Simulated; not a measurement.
# I(V) of Ir(111) / 5.5 Å vacuum / Pd(111)

Wanted: I(V), the biased transmission and the potential profile of Ir(111) / 5.5 Å vacuum / Pd(111).

Program: an electronic-structure code. Level of theory: plane-wave DFT, LDA, PAW files; density and current solved under bias between two reservoirs (Landauer), atoms on ideal sites; PAW set soft_1. Results are calculated unless marked as measured.

**1. Starting point**

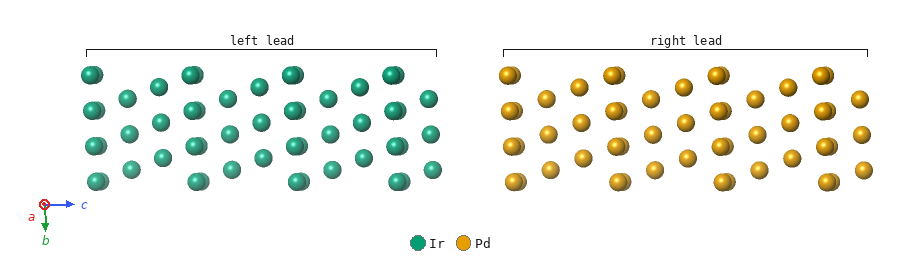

The starting structure, seen from the side, with the c axis across the page (iridium teal, palladium orange). 1×3×1 cells are drawn. Some periodic images of atoms are drawn too.

The cell holds 22 atoms: 11 Ir and 11 Pd. Cell: a = 2.715 Å, b = 2.715 Å, c = 64.718 Å, α = 90.0°, β = 90.0°, γ = 120.0°. It derives from Ir and Pd. Regions: left lead, 11 atoms (11 Ir); right lead, 11 atoms (11 Pd). Vacuum lies along c.

**2. Current against voltage**

The density is solved on a 8×8 mesh with one point along the slab's normal, since vacuum closes the cell; the transmission takes a finer 18×18 mesh, because tunnelling weighs small parts of the zone. The current is taken at 300 K, and the energy step of 0.036 eV resolves that Fermi function; the density is filled with the wider smearing of 0.1 eV, which the coarser mesh needs. The outer part of each lead acts as a reservoir. Both signs of the bias are run because the two electrodes differ.

Contents of input.yaml:

```yaml
crystal:
  lattice:
    - [2.7148657757, 0.0, 0.0]
    - [-1.3574328878, 2.3511427296, 0.0]
    - [0.0, 0.0, 64.7180355265]
  atoms:
    - { symbol: Ir, position: [0.0, 0.0, 0.1081615031] }
    - { symbol: Ir, position: [0.3333333333, 0.6666666667, 0.1424128305] }
    - { symbol: Ir, position: [0.6666666667, 0.3333333333, 0.1766641579] }
    - { symbol: Ir, position: [0.0, 0.0, 0.2109154853] }
    - { symbol: Ir, position: [0.3333333333, 0.6666666667, 0.2451668127] }
    - { symbol: Ir, position: [0.6666666667, 0.3333333333, 0.2794181401] }
    - { symbol: Ir, position: [0.0, 0.0, 0.3136694675] }
    - { symbol: Ir, position: [0.3333333333, 0.6666666667, 0.3479207949] }
    - { symbol: Ir, position: [0.6666666667, 0.3333333333, 0.3821721223] }
    - { symbol: Ir, position: [0.0, 0.0, 0.4164234497] }
    - { symbol: Ir, position: [0.3333333333, 0.6666666667, 0.4506747771] }
    - { symbol: Pd, position: [0.0, 0.0, 0.5356588152] }
    - { symbol: Pd, position: [0.3333333333, 0.6666666667, 0.5712767834] }
    - { symbol: Pd, position: [0.6666666667, 0.3333333333, 0.6068947516] }
    - { symbol: Pd, position: [0.0, 0.0, 0.6425127197] }
    - { symbol: Pd, position: [0.3333333333, 0.6666666667, 0.6781306879] }
    - { symbol: Pd, position: [0.6666666667, 0.3333333333, 0.7137486561] }
    - { symbol: Pd, position: [0.0, 0.0, 0.7493666242] }
    - { symbol: Pd, position: [0.3333333333, 0.6666666667, 0.7849845924] }
    - { symbol: Pd, position: [0.6666666667, 0.3333333333, 0.8206025606] }
    - { symbol: Pd, position: [0.0, 0.0, 0.8562205287] }
    - { symbol: Pd, position: [0.3333333333, 0.6666666667, 0.8918384969] }
kpoints:
  mp_grid: { grid: [8, 8, 1] }
hamiltonian:
  xc: lda
  pseudopotentials: { kind: paw, paw: { folder: soft_1 }, xc_functional: pbe }
scf:
  occupations: { method: fermi_dirac, width: 0.1 }
  max_iter: 80
output:
  current_voltage:
    leads: [[4, 5], [15, 16]]
    bias: [0.3, -0.3, 0.6, -0.6]
    kmesh: [18, 18]
    de: 0.036
    electrode_ends: [10, 11]
  write_potential: true
  write_density: true
  volumetric_format: npy
  elf: true
```

The run is started by

```
$ dft run input.yaml --threads 4 --pin off --max-ram 15360MiB --backend cpu --events-out ev --progress --plain --runs-dir out
```

Numbers of over 12 decimals in the logs are rounded to 6 here.

The program printed:

```text
Engine: dft, x86_64-unknown-linux-gnu
Pseudopotentials: kind: paw
Pseudopotential: Ir, paw, valence charge 17, recommended cutoff 420 eV (normal), soft_1/Ir.paw
Pseudopotential: Pd, paw, valence charge 18, recommended cutoff 420 eV (normal), soft_1/Pd.paw
Functional definition: SPW92
  exchange = slater_x
  correlation = pw_c
Crystal: 22 atoms, lattice volume = 413.098 Å³
Basis set: ecut = 420 eV, 8143 PW (Γ)
Bands: 231, of which v1, the nominal top of the filled ones, is band 193 counted from 1 (192 counted from 0)
Symmetry: 6 space group operations
Space group: P3m1 (ITA 156), of the structure as read, at distance tolerance 7.4e-5 Å
k-points: 10 of 64 (time reversal used)
Non-local potential: Ir, projectors of the file, l = 0: 3, l = 1: 2, l = 2: 2, l = 3: 1
Non-local potential: Pd, projectors of the file, l = 0: 2, l = 1: 2, l = 2: 2, l = 3: 1
PAW form: soft (Blöchl's): semilocal exchange-correlation on the pseudo side does not see the compensation charge
PAW frozen core: Ir, regenerated for the run's functional, and the local potential with it (the file was generated under x = pbe(κ = 0.804, μ = 0.219515), c = pbe(β = 0.066725))
PAW frozen core: Pd, regenerated for the run's functional, and the local potential with it (the file was generated under x = pbe(κ = 0.804, μ = 0.219515), c = pbe(β = 0.066725))
PAW one-centre angular grid: Ir, 590 points (default); XC on 64 Gauss nodes
PAW one-centre angular grid: Pd, 590 points (default); XC on 64 Gauss nodes
Initial wavefunctions: pseudopotential atomic-orbital guess
Functional: x = slater, c = lda
SCF iter   1: F=—  HF=-203672.291572 eV  |F-HF|=—  |Δ(HF+E_count)|=         —  Δρ=2.95e-1  dr2=5.65e4  ethr=3.10e-3  ⟨swp⟩=7.0  Hψ=8915  notcnv=0  defer=36
preconditioner: auto → LDOS  [metal: Δε(μ)=0.007 eV  Ē_g=7.580 eV  σ=0.100 eV  W_gap=0.02  n_scr=96 (ndim 8)  ℏωp=26.4 eV  f_vac=0.211  D(μ)=23.45/eV (n_scr^D=288)  β→1.0]
SCF iter   2: F=—  HF=-203631.264773 eV  |F-HF|=—  |Δ(HF+E_count)|=    4.10e1  Δρ=2.08e-1  dr2=2.17e3  ethr=3.10e-3  ⟨swp⟩=4.0  Hψ=6002  notcnv=0  defer=103
SCF iter   3: F=—  HF=-203597.744011 eV  |F-HF|=—  |Δ(HF+E_count)|=    3.35e1  Δρ=3.21e-2  dr2=6.79e1  ethr=3.10e-3  ⟨swp⟩=3.2  Hψ=5685  notcnv=0  defer=157
SCF iter   4: F=—  HF=-203597.094889 eV  |F-HF|=—  |Δ(HF+E_count)|=   6.49e-1  Δρ=1.00e-2  dr2=5.48e0  ethr=3.10e-3  ⟨swp⟩=2.2  Hψ=2773  notcnv=0  defer=136
SCF iter   5: F=—  HF=-203597.039560 eV  |F-HF|=—  |Δ(HF+E_count)|=   5.53e-2  Δρ=4.30e-3  dr2=1.02e0  ethr=1.42e-3  ⟨swp⟩=2.2  Hψ=3154  notcnv=0  defer=133
SCF iter   6: F=—  HF=-203597.003127 eV  |F-HF|=—  |Δ(HF+E_count)|=   3.64e-2  Δρ=2.16e-3  dr2=2.13e-1  ethr=2.65e-4  ⟨swp⟩=2.1  Hψ=3374  notcnv=0  defer=133
SCF iter   7: F=—  HF=-203597.000982 eV  |F-HF|=—  |Δ(HF+E_count)|=   2.15e-3  Δρ=1.24e-3  dr2=1.02e-1  ethr=5.52e-5  ⟨swp⟩=2.0  Hψ=2394  notcnv=0  defer=133
SCF iter   8: F=—  HF=-203597.000426 eV  |F-HF|=—  |Δ(HF+E_count)|=   5.56e-4  Δρ=6.42e-4  dr2=1.56e-2  ethr=2.64e-5  ⟨swp⟩=1.6  Hψ=2336  notcnv=0  defer=133
SCF iter   9: F=—  HF=-203597.000102 eV  |F-HF|=—  |Δ(HF+E_count)|=   3.24e-4  Δρ=3.48e-4  dr2=9.72e-3  ethr=4.05e-6  ⟨swp⟩=1.7  Hψ=2816  notcnv=0  defer=133
SCF iter  10: F=—  HF=-203597.000036 eV  |F-HF|=—  |Δ(HF+E_count)|=   6.62e-5  Δρ=1.13e-4  dr2=8.83e-4  ethr=2.52e-6  ⟨swp⟩=1.2  Hψ=2184  notcnv=0  defer=133
SCF iter  11: F=—  HF=-203597.000053 eV  |F-HF|=—  |Δ(HF+E_count)|=   1.78e-5  Δρ=2.49e-5  dr2=2.31e-5  ethr=2.29e-7  ⟨swp⟩=1.8  Hψ=2667  notcnv=0  defer=133
SCF iter  12: F=—  HF=-203597.000382 eV  |F-HF|=—  |Δ(HF+E_count)|=   3.29e-4  Δρ=1.01e-5  dr2=3.95e-6  ethr=5.99e-9  ⟨swp⟩=2.1  Hψ=3410  notcnv=0  defer=133
SCF iter  13: F=—  HF=-203597.000382 eV  |F-HF|=—  |Δ(HF+E_count)|=   1.28e-7  Δρ=4.04e-6  dr2=6.34e-7  ethr=1.03e-9  ⟨swp⟩=2.0  Hψ=2932  notcnv=0  defer=133
SCF iter  14: F=—  HF=-203597.000382 eV  |F-HF|=—  |Δ(HF+E_count)|=   9.72e-9  Δρ=1.88e-6  dr2=1.04e-7  ethr=1.65e-10  ⟨swp⟩=1.7  Hψ=2564  notcnv=0  defer=133
SCF iter  15: F=-203597.000382 eV  HF=-203597.000382 eV  |F-HF|=4.63e-8  |Δ(HF+E_count)|=  9.90e-10  Δρ=8.39e-7  dr2=4.74e-8  ethr=2.60e-11  ⟨swp⟩=12.1  Hψ=6752  notcnv=0
SCF 1 converged in 15 iterations: F = -203597.000382 eV  dr2 = 4.74e-8
  greatest PAW one-centre occupation: 1.000 electrons in one spin orbital (limit 2), on the Ir atom at site 2 (counted from 0), in its partial waves of l = 0
bias +0 V, iteration  1: dr2 2.61e-1 eV, mean Fermi level 15.8459 eV
bias +0 V, iteration  2: dr2 4.83e-3 eV, mean Fermi level 15.8457 eV
bias +0 V, iteration  3: dr2 1.78e-3 eV, mean Fermi level 15.8481 eV
bias +0 V, iteration  4: dr2 2.38e-4 eV, mean Fermi level 15.8469 eV
bias +0 V, iteration  5: dr2 6.81e-5 eV, mean Fermi level 15.8470 eV
bias +0 V, iteration  6: dr2 1.71e-5 eV, mean Fermi level 15.8470 eV
bias +0 V, iteration  7: dr2 1.16e-6 eV, mean Fermi level 15.8470 eV
bias +0 V, iteration  8: dr2 4.12e-7 eV, mean Fermi level 15.8470 eV
bias +0 V, iteration  9: dr2 4.95e-8 eV, mean Fermi level 15.8470 eV
bias +0.3 V, iteration  1: dr2 7.36e2 eV, mean Fermi level 15.8764 eV
bias +0.3 V, iteration  2: dr2 8.82e1 eV, mean Fermi level 15.8570 eV
bias +0.3 V, iteration  3: dr2 3.70e-1 eV, mean Fermi level 15.8510 eV
bias +0.3 V, iteration  4: dr2 2.92e-3 eV, mean Fermi level 15.8501 eV
bias +0.3 V, iteration  5: dr2 1.92e-5 eV, mean Fermi level 15.8499 eV
bias +0.3 V, iteration  6: dr2 4.35e-6 eV, mean Fermi level 15.8499 eV
bias +0.3 V, iteration  7: dr2 2.69e-7 eV, mean Fermi level 15.8498 eV
bias +0.3 V, iteration  8: dr2 1.43e-7 eV, mean Fermi level 15.8499 eV
bias +0.3 V, iteration  9: dr2 1.98e-8 eV, mean Fermi level 15.8498 eV
bias -0.3 V, iteration  1: dr2 1.81e-3 eV, mean Fermi level 15.8442 eV
bias -0.3 V, iteration  2: dr2 3.87e-4 eV, mean Fermi level 15.8450 eV
bias -0.3 V, iteration  3: dr2 6.53e-6 eV, mean Fermi level 15.8452 eV
bias -0.3 V, iteration  4: dr2 3.38e-6 eV, mean Fermi level 15.8453 eV
bias -0.3 V, iteration  5: dr2 3.67e-7 eV, mean Fermi level 15.8453 eV
bias -0.3 V, iteration  6: dr2 7.08e-8 eV, mean Fermi level 15.8453 eV
bias +0.6 V, iteration  1: dr2 4.04e-3 eV, mean Fermi level 15.8506 eV
bias +0.6 V, iteration  2: dr2 1.71e-4 eV, mean Fermi level 15.8509 eV
bias +0.6 V, iteration  3: dr2 1.66e-5 eV, mean Fermi level 15.8512 eV
bias +0.6 V, iteration  4: dr2 1.68e-6 eV, mean Fermi level 15.8512 eV
bias +0.6 V, iteration  5: dr2 1.81e-7 eV, mean Fermi level 15.8512 eV
bias +0.6 V, iteration  6: dr2 1.42e-8 eV, mean Fermi level 15.8512 eV
bias -0.6 V, iteration  1: dr2 5.98e-3 eV, mean Fermi level 15.8428 eV
bias -0.6 V, iteration  2: dr2 1.64e-3 eV, mean Fermi level 15.8438 eV
bias -0.6 V, iteration  3: dr2 4.54e-5 eV, mean Fermi level 15.8440 eV
bias -0.6 V, iteration  4: dr2 1.52e-5 eV, mean Fermi level 15.8441 eV
bias -0.6 V, iteration  5: dr2 1.72e-6 eV, mean Fermi level 15.8441 eV
bias -0.6 V, iteration  6: dr2 3.06e-7 eV, mean Fermi level 15.8441 eV
bias -0.6 V, iteration  7: dr2 9.60e-8 eV, mean Fermi level 15.8441 eV
transmission: 141 of 1406 steps passed
transmission: 282 of 1406 steps passed
[...]
transmission: 1443 of 1443 steps passed
WARN: The output density's exchange-correlation potential varies sharply where the density is thin. Do not read a vacuum level from v_tot or v_xc, or from such a field of the output density. On a cell that repeats whose density bears no net charge and no dipole along the vacuum's axis use v_es (v_loc + v_h of the components); under efield.dipole_correction with no amplitude use v_es + v_field, which holds any externa [...]
SCF converged after 15 iterations
Free energy (F): -203597.000382 eV
Harris-Foulkes:  -203597.000382 eV  (|F-HF|=4.63e-8)
Internal energy: -203595.856517 eV  (E = F + TS)
E sigma→0 (E₀):  -203596.428450 eV
Entropy (-TS):   -1.143864 eV (-51.994 meV/atom)
Fermi energy:    15.842951 eV
--- Per-component energies (eV) ---
  E_band       = -5031.514899
  E_kinetic    = 10870.636505
  E_local      = -636739.807594  (includes V_loc(G=0)·N_el)
  E_nonlocal   = 6305.261763
  E_hartree    = 313570.248804
  E_xc         = -4032.005288
  E_vxc        = -4742.812739  (∫ρ·V_xc dr)
  E_paw        = -139446.466040  (= ΣΔE_a)
  E_vpaw       = -7865.342155  (= ΣTr[D̂ρ^β])
  E_aug_tail   = 0.005840  (compensation charges beyond the density's cutoff)
  E_ewald      = 245864.252901
  E_core_change = 12.016591  (= ΣΔE_core)
  E_smearing   = -1.143864  (= −TS)
  E_closure    = -0.000000  (closes the sum)
  Σ components = -203597.000382   (vs F -203597.000382, Δ=0.00e0)
--- Band table (eV; the first three rows and the last of 10) ---
  k-point 0: bands = [... 189 lower, 14.7987, 14.8109, 14.8109, 14.9256, 14.9800, 14.9800, 15.0825, 15.0825, ... 34 higher]
  k-point 1: bands = [... 189 lower, 14.6847, 14.7218, 14.7664, 14.8221, 14.8250, 14.9133, 14.9668, 14.9860, ... 34 higher]
  k-point 2: bands = [... 189 lower, 14.8227, 14.8847, 14.9327, 15.0414, 15.0711, 15.1869, 15.2388, 15.2680, ... 34 higher]
  k-point 9: bands = [... 189 lower, 15.9415, 15.9642, 16.1741, 16.2586, 16.3520, 16.5150, 16.5230, 16.6748, ... 34 higher]
--- Current–voltage curve ---
  leads      : [4, 5] from 7.00 to 29.17 and [15, 16] from 34.67 to 57.72 Å, reservoirs outside 21.11 and 43.05
  electrodes : end at 29.17 and 34.67 Å
  density    : 257 bands, filled at a thermal energy of 1.000e-1 eV; current at 300 K
  bias (V)   current (A)   every other point   every other energy   edges, levels   drop (V)   electrons moved   misfit (meV)   iterations
        +0      0.0000e0            0.0000e0             0.0000e0        0.0000e0     +0.000            0.00e0           38.8   9
      +0.3     3.0369e-7           2.7331e-7            3.0326e-7      1.8736e-11     +0.298           3.38e-3           39.2   9
      -0.3    -3.7337e-7          -3.5366e-7           -3.7219e-7       5.4550e-9     -0.298          -3.68e-3           39.0   6
      +0.6     7.0563e-7           6.3566e-7            7.0348e-7      1.3843e-10     +0.596           7.17e-3           39.2   6
      -0.6    -8.1446e-7          -7.0726e-7           -8.1476e-7       9.7148e-9     -0.596          -7.57e-3           39.1   7
  At 0 V the conductance is 1.0096e-6 S, 1.5817e13 S/m².
```

The job ended after 6.2 min (4 threads of AMD EPYC 9R14 (Zen 4), shared host; peak memory 2.9 GiB).

In the SCF lines HF is the Harris–Foulkes energy and dr2 the Hartree energy of the density residual, in eV; the loop may stop once dr2 is under the threshold and the program's other checks hold. Hψ counts applications of the Hamiltonian.

Numbers from this step:

```yaml
free_energy: -203597.0004 eV
energy_at_zero_smearing: -203596.4284 eV
fermi_energy: 15.84 eV
conductance_at_0_v: 1.58e13 S/m²
conductance_at_0_v_per_cell: 0.01303 G₀
current_at_0p3_v: 3.04e-7 A
voltage_drop_at_0p3_v: 0.2980 V
current_at_minus_0p3_v: -3.73e-7 A
voltage_drop_at_minus_0p3_v: -0.2979 V
current_at_0p6_v: 7.06e-7 A
voltage_drop_at_0p6_v: 0.5960 V
current_at_minus_0p6_v: -8.14e-7 A
voltage_drop_at_minus_0p6_v: -0.5957 V
cell_area: 6.383 Å²
i_v_at_the_lowest_positive_bias_per_cell: 0.01307 G₀
```

Cell area 6.383 Å². Table of current through one cell, I by bias:

```
bias (V)  current through one cell, I (μA)
  -0.600                            -0.814
  -0.300                            -0.373
   0.000                                 0
   0.300                             0.304
   0.600                             0.706
```

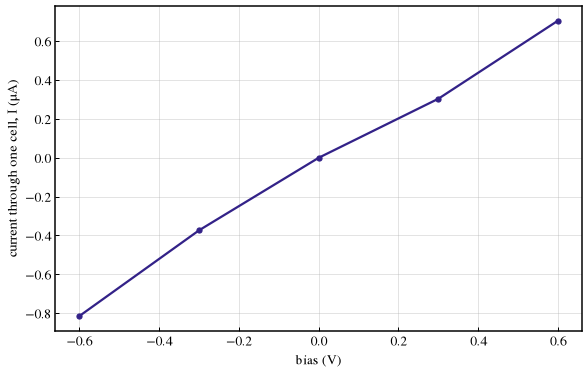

Current through one cell, I against bias.

Curves for up to five of the biases; the window between the two Fermi levels is ±V/2. Transmission per spin, zone mean against energy, zero at the mean Fermi level; read off at these points:

```
energy (eV)     0 V   0.3 V  -0.3 V   0.6 V  -0.6 V
      -0.50       -       -       -  0.0241  0.0171
      -0.47       -       -       -  0.0311  0.0169
      -0.40       -  0.0238  0.0187  0.0274  0.0146
      -0.36       -  0.0207  0.0202  0.0225  0.0144
      -0.30       -  0.0181  0.0191  0.0181  0.0155
      -0.20  0.0156  0.0189  0.0171  0.0156  0.0216
      -0.18  0.0154  0.0190  0.0169  0.0155  0.0219
      -0.10  0.0131  0.0167  0.0175  0.0169  0.0195
       0.00  0.0127  0.0121  0.0169  0.0157  0.0177
       0.10  0.0145  0.0124  0.0146  0.0127  0.0165
       0.20  0.0143  0.0138  0.0137  0.0130  0.0147
       0.22  0.0145  0.0145  0.0137  0.0132  0.0147
       0.30       -  0.0152  0.0140  0.0143  0.0142
       0.40       -  0.0152  0.0144  0.0174  0.0142
       0.50       -       -       -  0.0191  0.0145
```

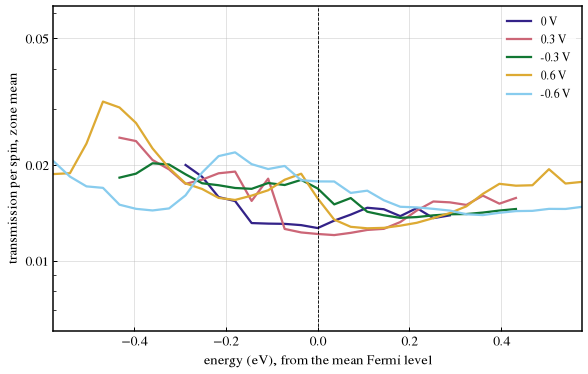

Transmission per spin, zone mean, plotted against energy.

Table of open channels of the leads at 0 V, zone mean by energy, zero at the Fermi level:

```
energy (eV)  channels left  channels right
     -0.288           1.45            1.94
     -0.252           1.45            1.91
     -0.216           1.45            1.83
     -0.180           1.45            1.72
     -0.144           1.41            1.55
     -0.108           1.41            1.44
     -0.072           1.49            1.33
     -0.036           1.52            1.27
      0.000           1.56           0.994
      0.036           1.65           0.901
      0.072           1.69           0.892
      0.108           1.69           0.892
      0.144           1.73           0.873
      0.180           1.75           0.651
      0.216           1.88           0.651
      0.252           1.78           0.651
      0.288           1.78           0.485
```

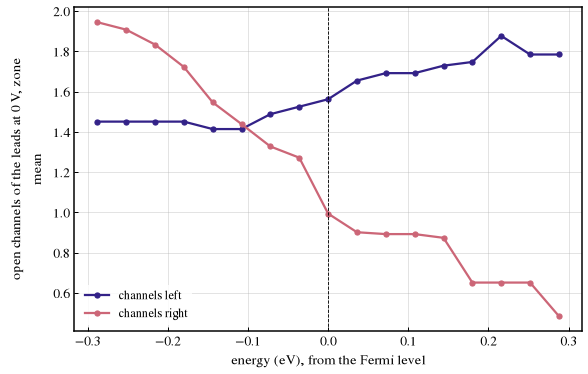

Open channels of the leads at 0 V, zone mean, plotted against energy.

Table of Hartree potential energy less that at 0 V, planar mean by z:

```
z (Å)  0.3 V (eV)  -0.3 V (eV)  0.6 V (eV)  -0.6 V (eV)
   10       0.153       -0.152       0.304       -0.303
   20       0.152       -0.150       0.303       -0.300
   30       0.138       -0.145       0.286       -0.294
   40      -0.146        0.148      -0.294        0.295
   50      -0.147        0.148      -0.295        0.297
   60      -0.126        0.126      -0.254        0.253
```

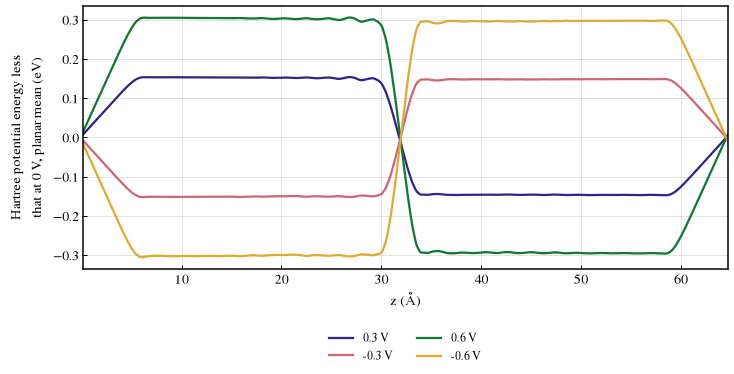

Hartree potential energy less that at 0 V, planar mean against z.

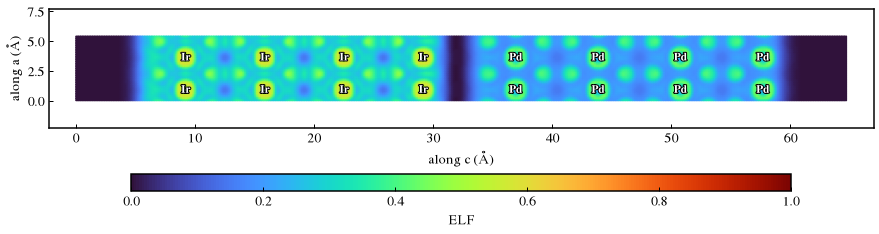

ELF in the ca plane at fractional y = 0.667, with atoms of Ir and Pd within 0.2 Å of it. It is the smooth field of the valence electrons, not physical close to the nuclei.

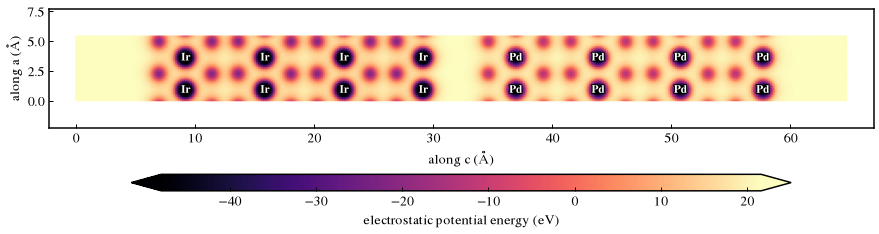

Electrostatic potential energy in the ca plane at fractional y = 0.667, with atoms of Ir and Pd within 0.2 Å of it. With pseudopotentials it is smooth inside the atoms' cores, unlike the true potential.

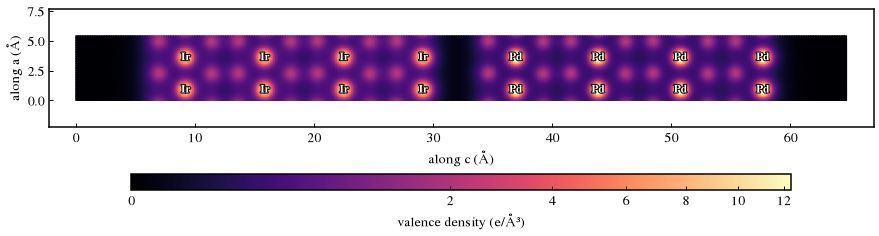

Valence density in the ca plane at fractional y = 0.667, with atoms of Ir and Pd within 0.2 Å of it. It is the smooth field of the valence electrons, not physical close to the nuclei. The colour scale is stretched toward low values.

The biased cycles converged, and the potential of a lead differs from one period to the next by at most 39 meV, within some hundredths of an eV as wanted.

By hand: at 0.6 V the transmission averages 0.0151 per spin between −V/2 and V/2, so I ≈ G0 T V = 7.748×10⁻⁵ S × 0.0151 × 0.6 V = 7.0e-7 A, against 7.1e-7 A from the program's sum.

**3. Slope of the curve**

This step: plane-wave DFT, LDA, PAW files; density and current solved under bias between two reservoirs (Landauer), differences of the sweep; PAW set soft_1.

Table of dI/dV by differences by bias:

```
bias (V)  dI/dV by differences (G0 a cell)
  -0.450                            0.0190
  -0.150                            0.0161
   0.150                            0.0131
   0.450                            0.0173
```

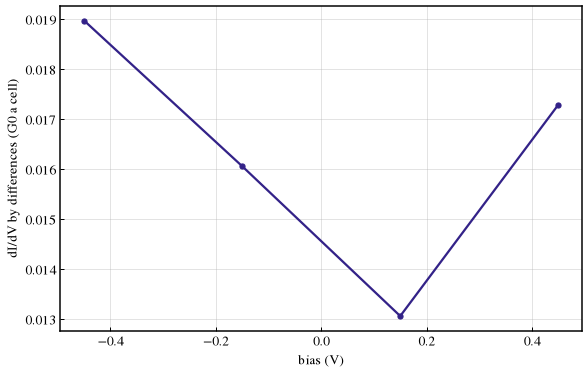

dI/dV by differences, plotted against bias.

Rectification, by row:

```
|V| (V)  I(+V) / |I(-V)|
    0.3           0.8134
    0.6           0.8664
```

[end of part 1 of 2]

[Logs are printed without paths, hosts, clocks, repeated set-up lines and the standing remarks that a program may print on its own settings, such as how far it seeks lower states.]

[Hosts, paths, dates, database ids (printed as entryN), source tags and the programs' standing remarks are cut or masked in the printed files.]
